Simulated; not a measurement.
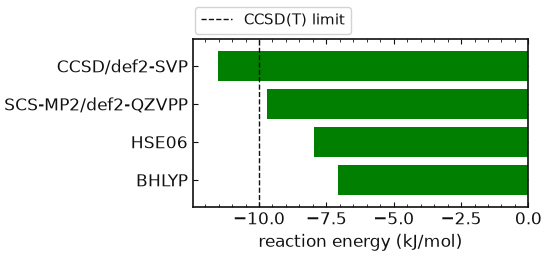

Electronic reaction energy of CH₅BOS (CSBO) + CH₄SZn (S[CH2][ZnH]) → C₂H₆SZn (CS[CH2][ZnH]) + BH₃SO (OBS) (SMILES in brackets) at several levels (functionals in def2-TZVPP unless a basis is named), isolated molecules at PBE0-D4 triple-zeta geometries, minima by their frequencies, no zero-point or thermal terms. The line is frozen-core CCSD(T) at the basis limit (MP2 extrapolated from triple and quadruple zeta, plus CCSD(T) less MP2 in a smaller set). Choice of cores on heavy atoms: Zn/Cu 3s3p. The distance of CCSD/def2-SVP and SCS-MP2/def2-QZVPP to the limit includes basis error.

Question: What range do the values span, the line included?

Answer: From −11.5 kJ/mol (CCSD/def2-SVP) to −7.1 kJ/mol (BHLYP).

Question: Give the values.

Answer:
| level | kJ/mol | less CCSD(T) limit |
| --- | --- | --- |
| CCSD/def2-SVP | −11.5 | −1.5 |
| SCS-MP2/def2-QZVPP | −9.7 | 0.3 |
| HSE06 | −7.9 | 2.1 |
| BHLYP | −7.1 | 2.9 |
| CCSD(T) limit | −10.0 | 0.0 |

Caveats: no scalar relativity up to krypton; one conformer of each flexible molecule.
